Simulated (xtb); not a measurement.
# C3H5FSi (SMILES F[SiH2]C1C=C1) at GFN2-xTB

Aim: a structure relaxation of C3H5FSi. 

Program for the calculation: xtb 6.7.1.

6 further runs of the same task are left out: 6 set aside as unsound or not needed.

## Step 1: Starting point

The species is C3H5FSi (10 atoms), meant as a singlet with charge 0. SMILES: `F[SiH2]C1C=C1`. All atoms were displaced at random from a relaxed shape. The run starts from this shape.

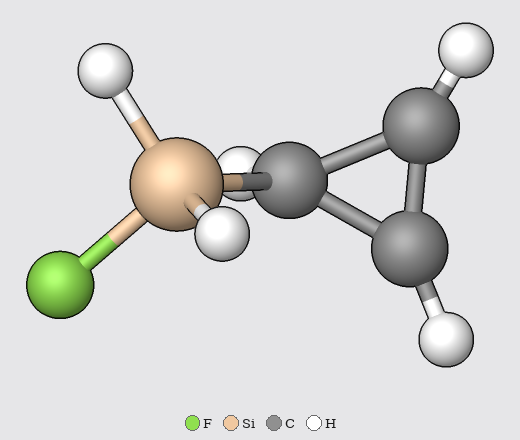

Viewed from a chosen angle; fluorine green, silicon light orange, carbon grey, hydrogen white.

## Step 2: A geometry optimisation at GFN2-xTB

mol.xyz reads:

```xyz
10
C3H5FSi
F     -2.46175    -0.29773    -0.96090
Si    -0.98183     0.53973    -0.86740
C      0.27631    -0.61395    -0.03842
C      0.65094    -0.40621     1.38894
C      1.59819    -0.05791     0.52779
H     -1.34114     1.74481    -0.15988
H     -0.72529     0.73701    -2.27985
H      0.20915    -1.57647    -0.44280
H      0.26682    -0.52019     2.36447
H      2.45326     0.27798     0.27934
```

Run with:

```sh
$ xtb mol.xyz --gfn 2 -o lax > xtb.out
```

The program printed:

```text
* xtb version 6.7.1
   ID    Z sym.   atoms
    1    9 F      1
    2   14 Si     2
    3    6 C      3-5
    4    1 H      6-10

           -------------------------------------------------
          |                Calculation Setup                |
           -------------------------------------------------

          program call               : xtb mol.xyz --gfn 2 -o lax
          coordinate file            : mol.xyz
          omp threads                :                     1

           -------------------------------------------------
          |                 G F N 2 - x T B                 |
           -------------------------------------------------

      * Hamiltonian:
        H0-scaling (s, p, d)           1.850000    2.230000    2.230000
        zeta-weighting                 0.500000
      * Dispersion:
        s8                             2.700000
        a1                             0.520000
        a2                             5.000000
        s9                             5.000000
      * Repulsion:
        kExp                           1.500000    1.000000
        rExp                           1.000000
      * Coulomb:
        alpha                          2.000000
        third order                    shell-resolved
        anisotropic                    true
        a3                             3.000000
        a5                             4.000000
        cn-shift                       1.200000
        cn-exp                         4.000000
        max-rad                        5.000000

          ...................................................
          :                      SETUP                      :
          :.................................................:
          :  # basis functions                  31          :
          :  # atomic orbitals                  30          :
          :  # shells                           16          :
          :  # electrons                        28          :
          :  max. iterations                   250          :
          :  Hamiltonian                  GFN2-xTB          :
          :  restarted?                      false          :
          :  GBSA solvation                  false          :
          :  PC potential                    false          :
          :  electronic temp.          300.0000000     K    :
          :  accuracy                    1.0000000          :
          :  -> integral cutoff          0.2500000E+02      :
          :  -> integral neglect         0.1000000E-07      :
          :  -> SCF convergence          0.1000000E-05 Eh   :
          :  -> wf. convergence          0.1000000E-03 e    :
          :  Broyden damping             0.4000000          :
          :  net charge                          0          :
          :  unpaired electrons                  0          :
          ...................................................

 iter      E             dE          RMSdq      gap      omega  full diag
   1    -15.5095500 -0.155095E+02  0.619E+00    4.15       0.0  T
   2    -15.5734284 -0.638785E-01  0.286E+00    3.87       1.0  T
   3    -15.5757533 -0.232492E-02  0.209E+00    3.89       1.0  T
[... 10 lines of this table left out ...]
  14    -15.5811269 -0.178227E-09  0.256E-05    3.86    1232.9  T

   *** convergence criteria satisfied after 14 iterations ***

         #    Occupation            Energy/Eh            Energy/eV
      -------------------------------------------------------------
         1        2.0000           -0.8149832             -22.1768
       ...           ...                  ...                  ...
         8        2.0000           -0.4814864             -13.1019
         9        2.0000           -0.4805446             -13.0763
        10        2.0000           -0.4681310             -12.7385
[... 8 lines of this table left out ...]
        19                         -0.0827170              -2.2508
       ...                                ...                  ...
        30                          0.9219353              25.0871
      -------------------------------------------------------------
                  HL-Gap            0.1416961 Eh            3.8557 eV
             Fermi-level           -0.3043662 Eh           -8.2822 eV

 SCC (total)                   0 d,  0 h,  0 min,  0.006 sec
 SCC setup                      ...        0 min,  0.000 sec (  2.186%)
 Dispersion                     ...        0 min,  0.000 sec (  0.822%)
 classical contributions        ...        0 min,  0.000 sec (  0.303%)
 integral evaluation            ...        0 min,  0.001 sec ( 14.320%)
 iterations                     ...        0 min,  0.003 sec ( 53.733%)
 molecular gradient             ...        0 min,  0.002 sec ( 27.319%)
 printout                       ...        0 min,  0.000 sec (  1.183%)

[... 3 lines left out ...]
         :: total energy             -15.369936717302 Eh    ::
[... 39 lines left out ...]
          :   energy convergence         0.2000000E-04 Eh   :
          :   grad. convergence          0.2500000E-02 Eh/α :
[... 26 lines left out ...]
 * total energy  :   -15.3699367 Eh     change       -0.1962874E-11 Eh
[... 16 lines left out ...]
 * total energy  :   -15.3853182 Eh     change       -0.1538153E-01 Eh
[... 16 lines left out ...]
 * total energy  :   -15.3874741 Eh     change       -0.2155876E-02 Eh
[... 16 lines left out ...]
 * total energy  :   -15.3879581 Eh     change       -0.4839454E-03 Eh
[... 18 lines left out ...]
 * total energy  :   -15.3880142 Eh     change       -0.5617076E-04 Eh
[... 18 lines left out ...]
 * total energy  :   -15.3880375 Eh     change       -0.2329698E-04 Eh
[... 17 lines left out ...]
 * total energy  :   -15.3880424 Eh     change       -0.4868024E-05 Eh
[... 4 lines left out ...]
   *** GEOMETRY OPTIMIZATION CONVERGED AFTER 7 ITERATIONS ***
[... 2 lines left out ...]
 total energy gain   :        -0.0181057 Eh      -11.3615 kcal/mol
[... 15 lines left out ...]
 final structure:
[... 38 lines left out ...]
          |                Final Singlepoint                |
[... 18 lines left out ...]
          :  -> SCF convergence          0.1000000E-05 Eh   :
          :  -> wf. convergence          0.1000000E-03 e    :
[... 10 lines left out ...]
   *** convergence criteria satisfied after 3 iterations ***
[... 16 lines left out ...]
 SCC (total)                   0 d,  0 h,  0 min,  0.004 sec
 SCC setup                      ...        0 min,  0.000 sec (  1.667%)
 Dispersion                     ...        0 min,  0.000 sec (  0.742%)
 classical contributions        ...        0 min,  0.000 sec (  0.261%)
 integral evaluation            ...        0 min,  0.001 sec ( 22.538%)
 iterations                     ...        0 min,  0.001 sec ( 26.652%)
 molecular gradient             ...        0 min,  0.002 sec ( 45.303%)
 printout                       ...        0 min,  0.000 sec (  2.603%)

         :::::::::::::::::::::::::::::::::::::::::::::::::::::
         ::                     SUMMARY                     ::
         :::::::::::::::::::::::::::::::::::::::::::::::::::::
         :: total energy             -15.388042400112 Eh    ::
         :: gradient norm              0.001327449974 Eh/a0 ::
         :: HOMO-LUMO gap              4.303118756334 eV    ::
         ::.................................................::
         :: SCC energy               -15.582810996096 Eh    ::
         :: -> isotropic ES            0.026444215767 Eh    ::
         :: -> anisotropic ES          0.001270368865 Eh    ::
         :: -> anisotropic XC          0.008342642090 Eh    ::
         :: -> dispersion             -0.005570787916 Eh    ::
         :: repulsion energy           0.194768595984 Eh    ::
         :: add. restraining           0.000000000000 Eh    ::
         :: total charge               0.000000000000 e     ::
         :::::::::::::::::::::::::::::::::::::::::::::::::::::

           -------------------------------------------------
          |                Property Printout                |
           -------------------------------------------------

    * Orbital Energies and Occupations

         #    Occupation            Energy/Eh            Energy/eV
      -------------------------------------------------------------
         1        2.0000           -0.8380168             -22.8036
         2        2.0000           -0.6766763             -18.4133
         3        2.0000           -0.6443433             -17.5335
[... 21 lines of this table left out ...]
        25                          0.3252981               8.8518
       ...                                ...                  ...
        30                          0.9095897              24.7512
      -------------------------------------------------------------
                  HL-Gap            0.1581367 Eh            4.3031 eV
             Fermi-level           -0.2982617 Eh           -8.1161 eV

     #   Z          covCN         q      C6AA      α(0)
     1   9 F        0.705    -0.284    12.148     4.116
     2  14 Si       3.430     0.524   103.740    19.922
     3   6 C        3.753    -0.121    22.887     6.822
[... 6 lines of this table left out ...]
    10   1 H        0.927     0.052     2.295     2.369

 Mol. C6AA /au·bohr⁶  :       1442.101987
 Mol. C8AA /au·bohr⁸  :      45639.341671
 Mol. α(0) /au        :         62.810500

Wiberg/Mayer (AO) data.
largest (>0.10) Wiberg bond orders for each atom

 ---------------------------------------------------------------------------
     #   Z sym  total        # sym  WBO       # sym  WBO       # sym  WBO
 ---------------------------------------------------------------------------
     1   9 F    1.173 --     2 Si   1.079
     2  14 Si   3.830 --     1 F    1.079     3 C    0.923     6 H    0.890
                             7 H    0.889
     3   6 C    3.891 --     8 H    0.973     5 C    0.939     4 C    0.932
                             2 Si   0.923
     4   6 C    3.954 --     5 C    2.016     9 H    0.966     3 C    0.932
     5   6 C    3.954 --     4 C    2.016    10 H    0.966     3 C    0.939
     6   1 H    0.993 --     2 Si   0.890
     7   1 H    0.994 --     2 Si   0.889
     8   1 H    1.000 --     3 C    0.973
     9   1 H    0.997 --     4 C    0.966
    10   1 H    0.997 --     5 C    0.966
 ---------------------------------------------------------------------------

Topologies differ in total number of bonds
Writing topology from bond orders to xtbtopo.mol

molecular dipole:
                 x           y           z       tot (Debye)
 q only:        0.659       0.395       0.137
   full:        0.870       0.300       0.289       2.451
molecular quadrupole (traceless):
                xx          xy          yy          xz          yz          zz
 q only:       -3.546      -1.031       1.347      -1.689      -1.092       2.199
  q+dip:       -4.492      -1.059       1.010      -3.772      -1.128       3.482
   full:       -4.255      -1.440       1.695      -2.547      -1.068       2.560

           -------------------------------------------------
          |                Geometry Summary                 |
           -------------------------------------------------

      molecular mass/u    :       88.1558133
   center of mass at/Å    :       -0.5141566      -0.0334785      -0.2446704
  moments of inertia/u·Å² :        0.4325026E+02   0.2248054E+03   0.2431555E+03
rotational constants/cm⁻¹ :        0.3897695E+00   0.7498767E-01   0.6932861E-01

 * 8 selected distances

     #   Z          #   Z                                           value/Å
     1   9 F        2  14 Si                                      1.6137095
     2  14 Si       3   6 C                                       1.8810654 (max)
     4   6 C        5   6 C                                       1.2921415
     2  14 Si       6   1 H                                       1.4554383
     2  14 Si       7   1 H                                       1.4570496
     3   6 C        8   1 H                                       1.0924017
     4   6 C        9   1 H                                       1.0611562
     5   6 C       10   1 H                                       1.0603726 (min)

 * 5 distinct bonds (by element types)

   Z      Z             #   av. dist./Å        max./Å        min./Å
   1 H    6 C           3     1.0713102     1.0924017     1.0603726
   6 C    6 C           1     1.2921415     1.2921415     1.2921415
   1 H   14 Si          2     1.4562439     1.4570496     1.4554383
   6 C   14 Si          1     1.8810654     1.8810654     1.8810654
   9 F   14 Si          1     1.6137095     1.6137095     1.6137095

optimized geometry written to: xtbopt.xyz

           -------------------------------------------------
          | TOTAL ENERGY              -15.388042400112 Eh   |
          | GRADIENT NORM               0.001327449974 Eh/α |
          | HOMO-LUMO GAP               4.303118756334 eV   |
           -------------------------------------------------

------------------------------------------------------------------------
------------------------------------------------------------------------
 total:
 * wall-time:     0 d,  0 h,  0 min,  0.053 sec
 *  cpu-time:     0 d,  0 h,  0 min,  0.053 sec
 * ratio c/w:     1.000 speedup
 SCF:
 * wall-time:     0 d,  0 h,  0 min,  0.006 sec
 *  cpu-time:     0 d,  0 h,  0 min,  0.006 sec
 * ratio c/w:     0.999 speedup
 ANC optimizer:
 * wall-time:     0 d,  0 h,  0 min,  0.037 sec
 *  cpu-time:     0 d,  0 h,  0 min,  0.037 sec
 * ratio c/w:     1.000 speedup
```

Standard error:

```text
normal termination of xtb
```

Run time: 0.081 s. Hardware: 1 thread of Intel Xeon at 2.70GHz, shared host.

Step by step:

| step | energy from the first frame kept (eV) |
| --- | --- |
| 0 | 0.0000 |
| 1 | -0.4186 |
| 2 | -0.4772 |
| 3 | -0.4904 |
| 4 | -0.4919 |
| 5 | -0.4925 |
| 6 | -0.4927 |

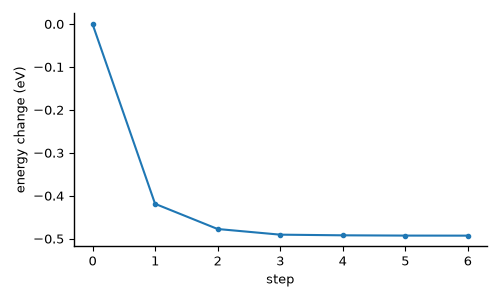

Energy along the run.

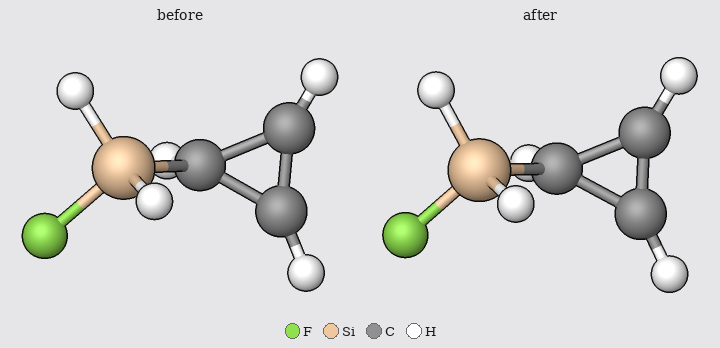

Before and after, at one scale.

After the run. Bond lengths: F1–Si2 1.614 Å, Si2–C3 1.881 Å, C3–C4 1.517 Å, C3–C5 1.514 Å, C4–C5 1.292 Å, Si2–H6 1.455 Å, Si2–H7 1.457 Å, C3–H8 1.092 Å, C4–H9 1.061 Å, C5–H10 1.060 Å. Some angles: F1–Si2–C3 107.4°, Si2–C3–C4 122.4°, Si2–C3–C5 122.3°, C4–C3–C5 50.5°, C3–C4–C5 64.7°, C3–C5–C4 64.9°, F1–Si2–H6 105.1°, F1–Si2–H7 104.1°, C3–Si2–H6 112.5°, C3–Si2–H7 112.9°.

## Step 3: What came out

Level: GFN2-xTB.

| quantity | value |
| --- | --- |
| total energy at the end | -15.38804 Eh |
| dipole moment | 2.45 D |
| HOMO energy | -10.27 eV |
| LUMO energy | -5.96 eV |
| HOMO–LUMO gap | 4.30 eV |
| dispersion energy | -14.63 kJ/mol |
| mean polarisability (D4 model) | 62.8 bohr³ |

At the final geometry: Bond lengths: F1–Si2 1.614 Å, Si2–C3 1.881 Å, C3–C4 1.517 Å, C3–C5 1.514 Å, C4–C5 1.292 Å, Si2–H6 1.455 Å, Si2–H7 1.457 Å, C3–H8 1.092 Å, C4–H9 1.061 Å, C5–H10 1.060 Å. Some angles: F1–Si2–C3 107.4°, Si2–C3–C4 122.4°, Si2–C3–C5 122.3°, C4–C3–C5 50.5°, C3–C4–C5 64.7°, C3–C5–C4 64.9°, F1–Si2–H6 105.1°, F1–Si2–H7 104.1°, C3–Si2–H6 112.5°, C3–Si2–H7 112.9°. The optimisation took 7 steps and changed the energy by -0.493 eV. Mulliken charges run from -0.28 on F1 to +0.52 on Si2.
